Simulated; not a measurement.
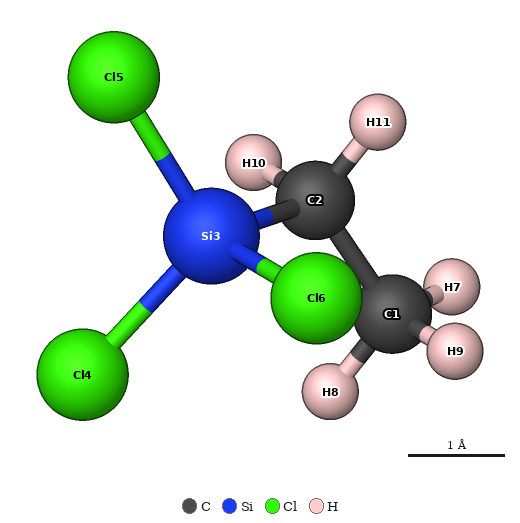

Fig. 1: The input geometry (ball-and-stick view, seen at a tilt; atoms are numbered from 1 in the order of the input). Bond lengths as drawn: Cl–Si 2.04 Å, C–C 1.53 Å, C–H 1.09 to 1.10 Å and C–Si 1.85 Å.

## Run report: C₂H₅Cl₃Si, single-point calculation

System: C₂H₅Cl₃Si, SMILES CC[Si](Cl)(Cl)Cl.
Method: UKS CCSD(T)/pcseg-2.

The geometry comes from this level: PBE0-D4/def2-TZVP.

## The input
```yaml
crystal:
  periodic: [false, false, false]
  atoms:
    - {symbol: C, position_ang: [0.057252, -1.096452, 0.982765]}
    - {symbol: C, position_ang: [0.589538, -0.373064, -0.249858]}
    - {symbol: Si, position_ang: [-0.361101, 1.145138, -0.711006]}
    - {symbol: Cl, position_ang: [-2.309496, 0.686800, -1.109961]}
    - {symbol: Cl, position_ang: [0.445322, 2.017141, -2.368637]}
    - {symbol: Cl, position_ang: [-0.331681, 2.506386, 0.809471]}
    - {symbol: H, position_ang: [0.660855, -1.979000, 1.203880]}
    - {symbol: H, position_ang: [-0.973296, -1.426091, 0.836162]}
    - {symbol: H, position_ang: [0.077495, -0.450363, 1.862758]}
    - {symbol: H, position_ang: [0.580862, -1.027725, -1.128048]}
    - {symbol: H, position_ang: [1.629449, -0.059770, -0.107026]}
basis:
  gaussian: {orbitals: pcseg-2}
magnetization: {spin_polarized: true, initial_magnetization: 0}
hamiltonian: {xc: {name: CCSD(T)}}
output: {forces: true}
```

Run as:
```bash
dft run in.yaml --threads 4 --pin off --events-out ev --progress --plain --max-ram 11315MiB
```

## Output
```
Error: YAML parse error: error: line 18 column 19: hamiltonian.xc: no functional is named "CCSD(T)"; the names, which are not case-sensitive, are SVWN5, SPW92, PBE, PBE0, PBEsol, revPBE, revPBE0, RPBE, rPW86-PBE, HSE06, wPBEh, LC-wPBE, HISS, HF, BLYP, B3LYP, B3LYP5, BHLYP, CAM-B3LYP, r2SCAN, r2SCANh, r2SCAN0, r2SCAN50, B97, wB97, wB97X, wB97X-V, B97M-V, wB97M-V, B2PLYP, B2GP-PLYP, PBE0-DH, PBE-QIDH
  --> <input>:18:19
   |
16 |   gaussian: {orbitals: pcseg-2}
17 | magnetization: {spin_polarized: true, initial_magnetization: 0}
18 | hamiltonian: {xc: {name: CCSD(T)}}
   |                   ^ hamiltonian.xc: no functional is named "CCSD(T)"; the names, which are not case-sensitive, are SVWN5, SPW92, PBE, PBE0, PBEsol, revPBE, revPBE0, RPBE, rPW86-PBE, HSE06, wPBEh, LC-wPBE, HISS, HF, BLYP, B3LYP, B3LYP5, BHLYP, CAM-B3LYP, r2SCAN, r2SCANh, r2SCAN0, r2SCAN50, B97, wB97, wB97X, wB97X-V, B97M-V, wB97M-V, B2PLYP, B2GP-PLYP, PBE0-DH, PBE-QIDH
19 | output: {forces: true}
   |
```

## Outcome

| quantity | value |
| --- | --- |
| outcome | refused by the program |
| hardware | 4 threads of Arm Neoverse V1, 23 GiB of memory available, shared host |

## Diagnosis

This input holds a deliberate fault: method. The program refused the input: “YAML parse error: error: line 18 column 19: hamiltonian.xc: no functional is named "CCSD(T)" …”

The run behind this (11 atoms in its input) lasted 0.05 s of wall time on 4 threads of Arm Neoverse V1. The machine was shared, so the time is rough. The program was a development build.
